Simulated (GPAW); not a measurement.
# Settings that the conductance of a Cu chain with one bond drawn out by 0.6 Å needs, part 3 of 4

Wanted: a convergence study of zero-bias transport through a Cu chain with one bond drawn out by 0.6 Å, with run times.

GPAW 26.7.0; GPAW LCAO, PAW setups; Landauer transmission from Green's functions with principal layers (ASE), zero bias.

So far, conductance (G₀): step 2 (base settings) 0.984; step 8 (smearing 0.01 eV) 1.64; step 9 (smearing 0.03 eV) 1.41; step 10 (smearing 0.2 eV) 0.930; step 11 (smearing 0.4 eV) 0.928.

## (13) Energy step: de = 0.2

The thermal integrals interpolate T(E), so the step must resolve what lies within a few kT of the Fermi level.

This step: GPAW LCAO, PAW setups; Landauer transmission from Green's functions with principal layers (ASE), zero bias (GPAW 26.7.0).

File run.py:

```python
import json
import numpy as np
from ase import Atoms
from ase.transport.calculators import TransportCalculator
from gpaw import GPAW, FermiDirac
from gpaw.lcao.tools import get_lcao_hamiltonian
from scipy.linalg import eigh

# The junction with lead layers at both ends, along the third cell vector
device = Atoms(
    ['Cu', 'Cu', 'Cu', 'Cu', 'Cu', 'Cu', 'Cu', 'Cu', 'Cu', 'Cu'],
    positions=[
        [4.50000, 4.50000, 1.15000],
        [4.50000, 4.50000, 3.45000],
        [4.50000, 4.50000, 5.75000],
        [4.50000, 4.50000, 8.05000],
        [4.50000, 4.50000, 10.35000],
        [4.50000, 4.50000, 13.25000],
        [4.50000, 4.50000, 15.55000],
        [4.50000, 4.50000, 17.85000],
        [4.50000, 4.50000, 20.15000],
        [4.50000, 4.50000, 22.45000]],
    cell=[[9.0, 0.0, 0.0], [0.0, 9.0, 0.0], [0.0, 0.0, 23.6]],
    pbc=True)

# One principal layer of the lead: the first 3 atoms of the device
lead = Atoms(
    ['Cu', 'Cu', 'Cu'],
    positions=[
        [4.50000, 4.50000, 1.15000],
        [4.50000, 4.50000, 3.45000],
        [4.50000, 4.50000, 5.75000]],
    cell=[[9.0, 0.0, 0.0], [0.0, 9.0, 0.0], [0.0, 0.0, 6.9]],
    pbc=True)

settings = dict(mode='lcao', basis='dzp', xc='PBE', h=0.2,
                occupations=FermiDirac(0.1), maxiter=250,
                mixer=dict(beta=0.1, nmaxold=8, weight=100.0),
                convergence=dict(density=0.0001))
energies = np.arange(-3, 3 + 1e-9, 0.2)
eta = 0.0001
n1, n2 = 1, 1
# k and -k transmit alike, so half of the mesh across the current serves
mesh = [(i, j) for i in range(n1) for j in range(n2) if (i, j) <= (-i % n1, -j % n2)]
weights = np.array([1 if (i, j) == (-i % n1, -j % n2) else 2 for i, j in mesh]) / (n1 * n2)

# [... helper functions left out ...]
fermi_lead = ground_state(lead, (1, 1, 16), 'lead.txt')
fermi_device = ground_state(device, (1, 1, 3), 'device.txt')
# [... loop over the mesh left out, but for ...]
        # Shift the lead onto the potential of the device's first layer
        shift = ((H[:, 0, 0] - H0[:, 0, 0]) / S0[0, 0]).real.mean()
# [...]
kT = 8.617333e-5 * 500
bias = [0.1, 0.2, 0.5, 1.0, 1.5, 2.0]
# [... integrals and printing left out ...]
```

Started as:

```
OMP_NUM_THREADS=1 OPENBLAS_NUM_THREADS=1 python run.py
```

The log of the run:

```text
basis functions: device 150, principal layer 45
Fermi level: lead -3.6828 eV, device -3.6899 eV; lead shifted by -0.0060 eV
largest coupling past the next layer 4.59e-05 eV, largest misfit of the first layer 0.011 eV
  E-E_F (eV)   T (one spin)  [channel counts left out]
    -3.000    1.8071e-01
    -2.800    2.6368e-01
    -2.600    3.5223e-01
    -2.400    4.3987e-01
    -2.200    5.1725e-01
    -2.000    5.7907e-01
    -1.800    6.2622e-01
    -1.600    6.9374e-01
    -1.400    8.0245e-01
    -1.200    1.0255e+00
    -1.000    1.2725e+00
    -0.800    1.5370e+00
    -0.600    1.8053e+00
    -0.400    2.1093e+00
    -0.200    1.8975e+00
     0.000    9.3069e-01
[...]
1.600    9.5060e-01
     1.800    9.5330e-01
     2.000    9.5626e-01
     2.200    9.5925e-01
     2.400    9.6200e-01
     2.600    9.6429e-01
     2.800    9.6597e-01
     3.000    9.6694e-01
conductance at 500 K: 1.0495 G0 a cell; thermopower 23.62 uV/K
current from the zero-bias T(E) at 0.1 V: 8.2113 uA
current from the zero-bias T(E) at 0.2 V: 16.856 uA
current from the zero-bias T(E) at 0.5 V: 47.031 uA
current from the zero-bias T(E) at 1.0 V: 103.79 uA
current from the zero-bias T(E) at 1.5 V: 156.38 uA
current from the zero-bias T(E) at 2.0 V: 202.47 uA
```

The job ended after 30 s (1 thread of Arm Neoverse V2, shared host; peak memory 0.79 GiB).

Numbers from this step:

```yaml
conductance: 1.050 G₀
largest_coupling_past_the_next_principal_layer: 4.59e-5 eV
largest_misfit_of_the_first_principal_layer: 0.01105 eV
shift_that_aligns_the_lead: -0.005973 eV
transmission_at_the_fermi_level_one_spin: 0.9307
```

One spin. The transmission, zone mean by energy, zero at the Fermi level:

| energy (eV) | transmission, zone mean |
| --- | --- |
| -3.00 | 0.181 |
| -2.60 | 0.352 |
| -2.00 | 0.579 |
| -1.60 | 0.694 |
| -1.20 | 1.03 |
| -0.60 | 1.81 |
| -0.40 | 2.11 |
| -0.20 | 1.90 |
| 0.00 | 0.931 |
| 0.20 | 0.938 |
| 0.60 | 0.944 |
| 1.20 | 0.947 |
| 1.60 | 0.951 |
| 2.00 | 0.956 |
| 2.60 | 0.964 |
| 3.00 | 0.967 |

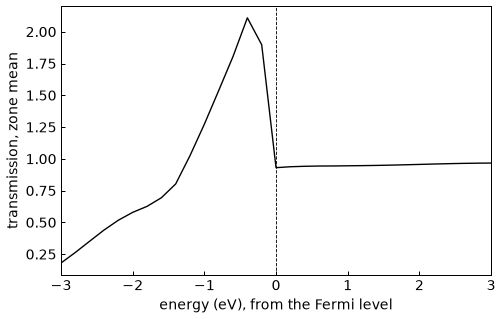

Transmission, zone mean against energy.

Not self-consistent under bias; the bias window is split evenly. The current through one cell, from the zero-bias transmission by bias:

| bias (V) | current through one cell, from the zero-bias transmission (μA) |
| --- | --- |
| 0.100 | 8.21 |
| 0.200 | 16.9 |
| 0.500 | 47.0 |
| 1.000 | 104 |
| 1.500 | 156 |
| 2.000 | 202 |

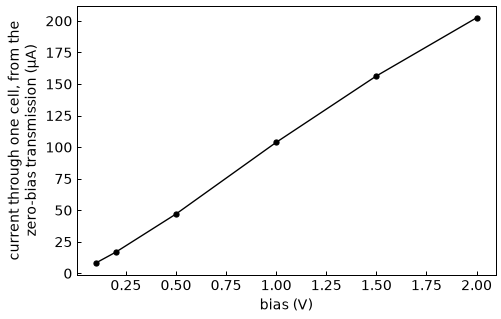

Current through one cell, from the zero-bias transmission against bias.

The conductance, 1.05 G₀, lies 6.6 % above that of the base run.

## (14) Energy step: de = 0.1

Changes to run.py since step 13:

```diff
@@ -39,3 +39,3 @@
                 convergence=dict(density=0.0001))
-energies = np.arange(-3, 3 + 1e-9, 0.2)
+energies = np.arange(-3, 3 + 1e-9, 0.1)
 eta = 0.0001
```

The log of the run:

```text
basis functions: device 150, principal layer 45
Fermi level: lead -3.6828 eV, device -3.6899 eV; lead shifted by -0.0060 eV
largest coupling past the next layer 4.59e-05 eV, largest misfit of the first layer 0.011 eV
  E-E_F (eV)   T (one spin)  [channel counts left out]
    -3.000    1.8071e-01
    -2.900    2.2142e-01
    -2.800    2.6368e-01
    -2.700    3.0749e-01
    -2.600    3.5223e-01
    -2.500    3.9674e-01
    -2.400    4.3987e-01
    -2.300    4.8032e-01
    -2.200    5.1725e-01
    -2.100    5.5018e-01
    -2.000    5.7907e-01
    -1.900    6.0423e-01
    -1.800    6.2622e-01
    -1.700    6.5297e-01
    -1.600    6.9374e-01
    -1.500    7.3865e-01
[...]
2.300    9.6067e-01
     2.400    9.6200e-01
     2.500    9.6322e-01
     2.600    9.6429e-01
     2.700    9.6522e-01
     2.800    9.6597e-01
     2.900    9.6655e-01
     3.000    9.6694e-01
conductance at 500 K: 0.96256 G0 a cell; thermopower 11.93 uV/K
current from the zero-bias T(E) at 0.1 V: 7.5087 uA
current from the zero-bias T(E) at 0.2 V: 15.355 uA
current from the zero-bias T(E) at 0.5 V: 44.455 uA
current from the zero-bias T(E) at 1.0 V: 102.49 uA
current from the zero-bias T(E) at 1.5 V: 154.9 uA
current from the zero-bias T(E) at 2.0 V: 201.06 uA
```

The job ended after 30 s (1 thread; peak memory 0.79 GiB).

Numbers from this step:

```
conductance : 0.9626 G₀
```

One spin. The transmission, zone mean by energy, zero at the Fermi level:

| energy (eV) | transmission, zone mean |
| --- | --- |
| -3.000 | 0.181 |
| -2.500 | 0.397 |
| -2.000 | 0.579 |
| -1.500 | 0.739 |
| -1.000 | 1.27 |
| -0.500 | 1.90 |
| -0.300 | 2.30 |
| 0.000 | 0.931 |
| 0.500 | 0.943 |
| 1.000 | 0.945 |
| 1.500 | 0.949 |
| 2.000 | 0.956 |
| 2.500 | 0.963 |
| 3.000 | 0.967 |

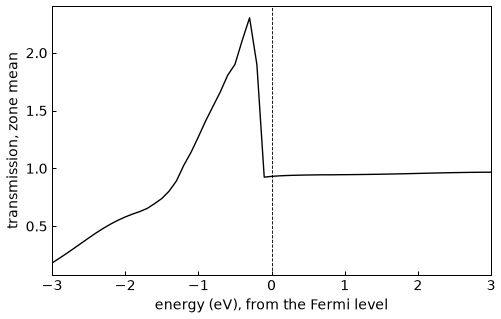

Transmission, zone mean against energy.

Not self-consistent under bias; the bias window is split evenly. Current through one cell, from the zero-bias transmission against bias:

| bias (V) | current through one cell, from the zero-bias transmission (μA) |
| --- | --- |
| 0.100 | 7.51 |
| 0.200 | 15.4 |
| 0.500 | 44.5 |
| 1.000 | 102 |
| 1.500 | 155 |
| 2.000 | 201 |

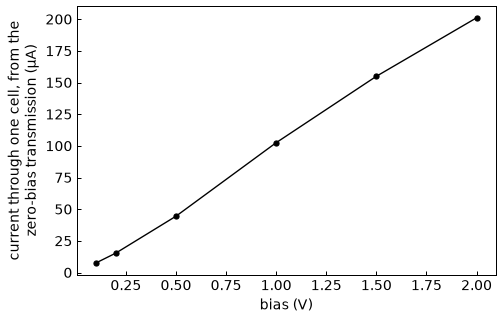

Current through one cell, from the zero-bias transmission against bias.

The conductance, 0.963 G₀, lies 2.2 % below that of the base run.

## (15) Varying the energy step: de = 0.025

Changes to run.py since step 14:

```diff
@@ -39,3 +39,3 @@
                 convergence=dict(density=0.0001))
-energies = np.arange(-3, 3 + 1e-9, 0.1)
+energies = np.arange(-3, 3 + 1e-9, 0.025)
 eta = 0.0001
```

The log of the run:

```text
basis functions: device 150, principal layer 45
Fermi level: lead -3.6828 eV, device -3.6899 eV; lead shifted by -0.0060 eV
largest coupling past the next layer 4.59e-05 eV, largest misfit of the first layer 0.011 eV
  E-E_F (eV)   T (one spin)  [channel counts left out]
    -3.000    1.8071e-01
    -2.975    1.9077e-01
    -2.950    2.0090e-01
[...]
2.975    9.6686e-01
     3.000    9.6694e-01
conductance at 500 K: 0.96511 G0 a cell; thermopower 13.15 uV/K
current from the zero-bias T(E) at 0.1 V: 7.5339 uA
current from the zero-bias T(E) at 0.2 V: 15.448 uA
current from the zero-bias T(E) at 0.5 V: 45.304 uA
current from the zero-bias T(E) at 1.0 V: 103.92 uA
current from the zero-bias T(E) at 1.5 V: 156.44 uA
current from the zero-bias T(E) at 2.0 V: 202.61 uA
```

Elapsed: 34 s, on 1 thread; peak memory 0.79 GiB.

One spin. Transmission, zone mean against energy, zero at the Fermi level:

| energy (eV) | transmission, zone mean |
| --- | --- |
| -3.000 | 0.181 |
| -2.500 | 0.397 |
| -2.000 | 0.579 |
| -1.500 | 0.739 |
| -1.000 | 1.27 |
| -0.500 | 1.90 |
| -0.250 | 2.34 |
| 0.000 | 0.931 |
| 0.500 | 0.943 |
| 1.000 | 0.945 |
| 1.500 | 0.949 |
| 2.000 | 0.956 |
| 2.500 | 0.963 |
| 3.000 | 0.967 |

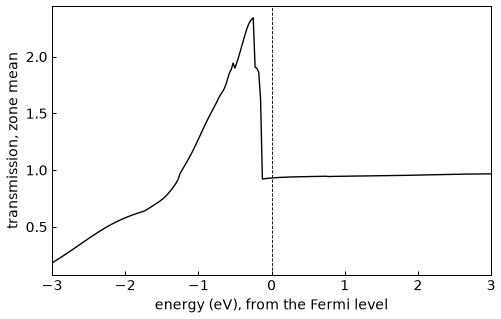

Transmission, zone mean against energy.

The conductance, 0.965 G₀, lies 2.0 % below that of the base run.

## (16) Varying the energy step: de = 0.0125

Changes to run.py since step 15:

```diff
@@ -39,3 +39,3 @@
                 convergence=dict(density=0.0001))
-energies = np.arange(-3, 3 + 1e-9, 0.025)
+energies = np.arange(-3, 3 + 1e-9, 0.0125)
 eta = 0.0001
```

The log of the run:

```text
basis functions: device 150, principal layer 45
Fermi level: lead -3.6828 eV, device -3.6899 eV; lead shifted by -0.0060 eV
largest coupling past the next layer 4.59e-05 eV, largest misfit of the first layer 0.011 eV
  E-E_F (eV)   T (one spin)  [channel counts left out]
    -3.000    1.8071e-01
    -2.987    1.8573e-01
    -2.975    1.9077e-01
[...]
2.988    9.6691e-01
     3.000    9.6694e-01
conductance at 500 K: 0.9623 G0 a cell; thermopower 12.45 uV/K
current from the zero-bias T(E) at 0.1 V: 7.5086 uA
current from the zero-bias T(E) at 0.2 V: 15.379 uA
current from the zero-bias T(E) at 0.5 V: 45.187 uA
current from the zero-bias T(E) at 1.0 V: 103.87 uA
current from the zero-bias T(E) at 1.5 V: 156.37 uA
current from the zero-bias T(E) at 2.0 V: 202.53 uA
```

It took 37 s on 1 thread; peak memory 0.79 GiB.

The conductance, 0.962 G₀, lies 2.2 % below that of the base run.

## (17) Convergence in the energy step

The runs and the base run on one axis.

This step: convergence of the conductance (GPAW 26.7.0).

The conductance by energy step:

| energy step (eV) | conductance (G₀) |
| --- | --- |
| 0.0125 | 0.962 |
| 0.0250 | 0.965 |
| 0.0750 | 0.984 |
| 0.1000 | 0.963 |
| 0.2000 | 1.05 |

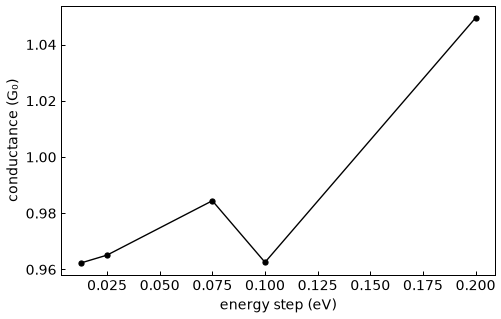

Conductance, plotted against energy step.

## (18) Varying the periods in a principal layer

A principal layer must be long enough that orbitals couple only to the neighbouring layers.

This step: GPAW LCAO, PAW setups; Landauer transmission from Green's functions with principal layers (ASE), zero bias (GPAW 26.7.0).

Changes to run.py since step 16:

```diff
@@ -25,10 +25,8 @@
 
-# One principal layer of the lead: the first 3 atoms of the device
+# One principal layer of the lead: the first 1 atoms of the device
 lead = Atoms(
-    ['Cu', 'Cu', 'Cu'],
+    ['Cu'],
     positions=[
-        [4.50000, 4.50000, 1.15000],
-        [4.50000, 4.50000, 3.45000],
-        [4.50000, 4.50000, 5.75000]],
-    cell=[[9.0, 0.0, 0.0], [0.0, 9.0, 0.0], [0.0, 0.0, 6.9]],
+        [4.50000, 4.50000, 1.15000]],
+    cell=[[9.0, 0.0, 0.0], [0.0, 9.0, 0.0], [0.0, 0.0, 2.3]],
     pbc=True)
@@ -39,3 +37,3 @@
                 convergence=dict(density=0.0001))
-energies = np.arange(-3, 3 + 1e-9, 0.0125)
+energies = np.arange(-3, 3 + 1e-9, 0.075)
 eta = 0.0001
@@ -47,3 +45,3 @@
 # [... helper functions left out ...]
-fermi_lead = ground_state(lead, (1, 1, 16), 'lead.txt')
+fermi_lead = ground_state(lead, (1, 1, 48), 'lead.txt')
 fermi_device = ground_state(device, (1, 1, 3), 'device.txt')
```

The log of the run:

```text
LinAlgError: The leading minor of order 14 of B is not positive definite. The factorization of B could not be completed and no eigenvalues or eigenvectors were computed.
```

Elapsed: 28 s, on 1 thread; peak memory 0.75 GiB.

The run ended with an error.

The program's message: “LinAlgError: The leading minor of order 14 of B is not positive definite. The factorization of B could not be completed and no eigenvalues or eigenvectors were computed.”

## (19) Varying the periods in a principal layer

Changes to run.py since step 18:

```diff
@@ -25,8 +25,9 @@
 
-# One principal layer of the lead: the first 1 atoms of the device
+# One principal layer of the lead: the first 2 atoms of the device
 lead = Atoms(
-    ['Cu'],
+    ['Cu', 'Cu'],
     positions=[
-        [4.50000, 4.50000, 1.15000]],
-    cell=[[9.0, 0.0, 0.0], [0.0, 9.0, 0.0], [0.0, 0.0, 2.3]],
+        [4.50000, 4.50000, 1.15000],
+        [4.50000, 4.50000, 3.45000]],
+    cell=[[9.0, 0.0, 0.0], [0.0, 9.0, 0.0], [0.0, 0.0, 4.6]],
     pbc=True)
@@ -45,3 +46,3 @@
 # [... helper functions left out ...]
-fermi_lead = ground_state(lead, (1, 1, 48), 'lead.txt')
+fermi_lead = ground_state(lead, (1, 1, 24), 'lead.txt')
 fermi_device = ground_state(device, (1, 1, 3), 'device.txt')
```

The log of the run:

```text
basis functions: device 150, principal layer 30
Fermi level: lead -3.6828 eV, device -3.6899 eV; lead shifted by -0.0060 eV
largest coupling past the next layer 7.20e-03 eV, largest misfit of the first layer 0.011 eV
  E-E_F (eV)   T (one spin)  [channel counts left out]
    -3.000    1.8077e-01
    -2.925    2.1114e-01
    -2.850    2.4233e-01
    -2.775    2.7445e-01
    -2.700    3.0740e-01
    -2.625    3.4088e-01
    -2.550    3.7446e-01
    -2.475    4.0759e-01
    -2.400    4.3974e-01
    -2.325    4.7042e-01
    -2.250    4.9922e-01
    -2.175    5.2588e-01
    -2.100    5.5028e-01
    -2.025    5.7240e-01
    -1.950    5.9236e-01
    -1.875    6.1035e-01
[...]
2.475    9.6011e-01
     2.550    9.6146e-01
     2.625    9.6276e-01
     2.700    9.6400e-01
     2.775    9.6517e-01
     2.850    9.6627e-01
     2.925    9.6728e-01
     3.000    9.6820e-01
conductance at 500 K: 0.99273 G0 a cell; thermopower 16.95 uV/K
current from the zero-bias T(E) at 0.1 V: 7.7657 uA
current from the zero-bias T(E) at 0.2 V: 15.983 uA
current from the zero-bias T(E) at 0.5 V: 46.031 uA
current from the zero-bias T(E) at 1.0 V: 104.57 uA
current from the zero-bias T(E) at 1.5 V: 157.5 uA
current from the zero-bias T(E) at 2.0 V: 203.71 uA
```

It took 29 s on 1 thread; peak memory 0.76 GiB.

Numbers from this step:

* conductance: 0.9927 G₀
* largest coupling past the next principal layer: 0.007196 eV
* basis functions of a principal layer: 30
* transmission at the Fermi level (one spin): 0.9389

One spin. Transmission, zone mean against energy, zero at the Fermi level:

| energy (eV) | transmission, zone mean |
| --- | --- |
| -3.000 | 0.181 |
| -2.475 | 0.408 |
| -2.025 | 0.572 |
| -1.500 | 0.740 |
| -0.975 | 1.30 |
| -0.525 | 1.96 |
| -0.300 | 2.32 |
| 0.000 | 0.939 |
| 0.525 | 0.945 |
| 0.975 | 0.943 |
| 1.500 | 0.945 |
| 2.025 | 0.952 |
| 2.475 | 0.960 |
| 3.000 | 0.968 |

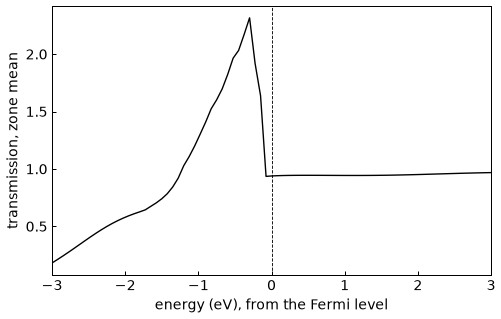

Transmission, zone mean, plotted against energy.

[end of part 3 of 4]

[Logs are printed without paths, hosts, clocks, repeated set-up lines and the standing remarks that a program may print on its own settings, such as how far it seeks lower states.]

[Hosts, paths, dates, database ids (printed as entryN), source tags and the programs' standing remarks are cut or masked in the printed files.]
